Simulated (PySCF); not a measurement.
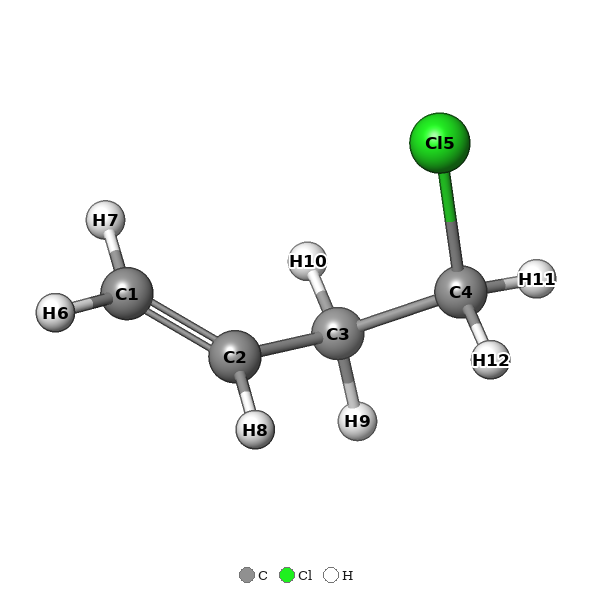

Geometry: an end point of a reaction path computed with GFN2-xTB. Electric field gradients from the ground-state density, B3LYP/pcJ-1 (PySCF 2.14.0), non-relativistic apart from any core potentials.

Give the largest field-gradient component, the quadrupole coupling constant and the asymmetry for 35Cl at Cl5 (Q = −81.7 mb), 2H at H6 (Q = 2.86 mb), 2H at H7 (Q = 2.86 mb).

```csv
atom,V_zz (a.u.),e²qQ/h (MHz),η
Cl5,3.899,−74.9,0.03
H6,0.327,0.220,0.06
H7,0.324,0.218,0.07
```

Run time: the B3LYP/pcJ-1 indirect spin-spin coupling run behind this (12 atoms in its input) took 46 s of wall time on one thread (processor not recorded).
